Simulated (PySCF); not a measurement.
C5H7FSi

Input file:

```
{"job": {"kind": "nmr", "xc": "PBE0", "basis": "pcSseg-1"}, "charge": 0, "multiplicity": 1}
C      3.033210     0.561284     0.097936
C      2.064155    -0.150802     0.064105
Si     0.578924    -1.229705     0.038693
C     -0.681357    -0.832321    -1.306567
C     -1.089557    -0.334902     0.090900
C     -1.178959     1.154245     0.265557
F     -1.141275     1.497323     1.602047
H      3.878555     1.187124     0.121695
H      0.716426    -2.573575     0.566471
H     -1.309163    -1.603800    -1.730111
H     -0.472153    -0.055036    -2.029382
H     -1.944305    -0.843503     0.524446
H     -2.122044     1.559606    -0.124973
H     -0.333136     1.663588    -0.207961
```

Run with:

```sh
OMP_NUM_THREADS=1 python probes_run.py task.json out
```

Geometry: GFN2-xTB.

Theory: PBE0/pcSseg-1, SCF density, gas phase, non-relativistic in PySCF.

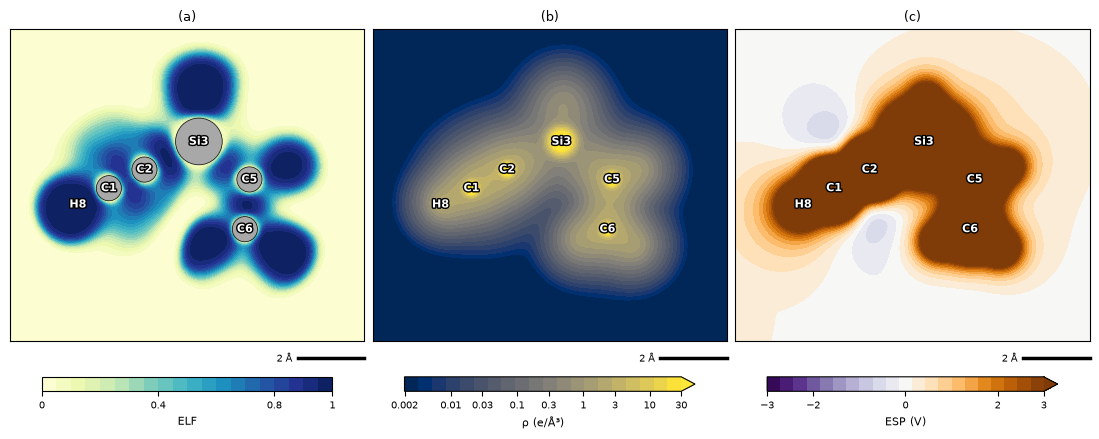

Figure 1. (a) ELF; (b) electron density; (c) molecular electrostatic potential on the plane of atoms C2, Si3 and C5. Grey discs cover the atomic cores in the ELF map.

**What does the map show?**

The section cuts through C, Si and H sites. C–C (1.20 Å): ρ at the midpoint is about 2.8 e/Å³; the ELF peaks at about 0.85 between the atoms: a multiple bond. C–Si (1.84 Å): ρ is about 0.94 e/Å³ halfway; the ELF peaks at about 0.95 between the atoms: a covalent bond. C–H (1.05 Å): ρ at the midpoint is about 2.1 e/Å³; the ELF climbs to about 1 towards the hydrogen, as it does in any bond to H: an ordinary covalent bond to hydrogen. C–Si (1.89 Å): the density is about 0.83 e/Å³ at the midpoint; the ELF peaks at about 0.85 between the atoms; a covalent bond. In this plane, outside the dense part of the molecule, the potential is most negative (−0.6 V) near C1.

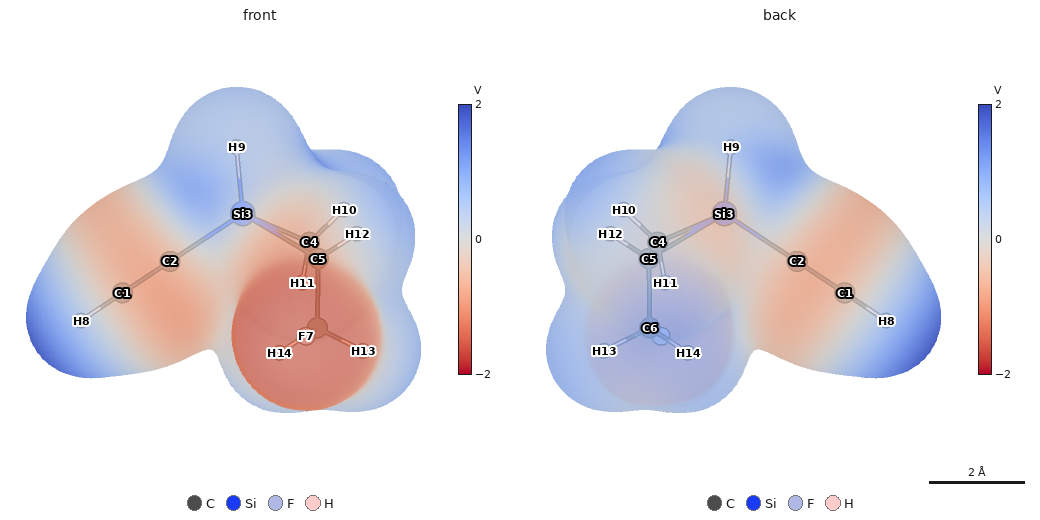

Figure 2. The electrostatic potential painted on the density surface at 0.002 e/bohr³, seen from the front and from behind; red is negative and blue positive.

**Which sites attract a positive test charge, and which a negative one?**

A positive charge is drawn to the negative regions and a negative charge to the positive ones. The most negative region (about −1.4 V, or −32 kcal/mol for a unit charge) lies over F7, the most positive (about +1.7 V, or +39 kcal/mol for a unit charge) over H8.

**What dipole moment does the calculation give?**

Its dipole moment is 1.80 D.

Run time: the PBE0/pcSseg-1 NMR shielding run behind this (14 atoms in its input) took 42 s (wall time) on one thread of Arm Neoverse N1, with a peak memory of 0.73 GiB. The host was shared, so the time is rough.
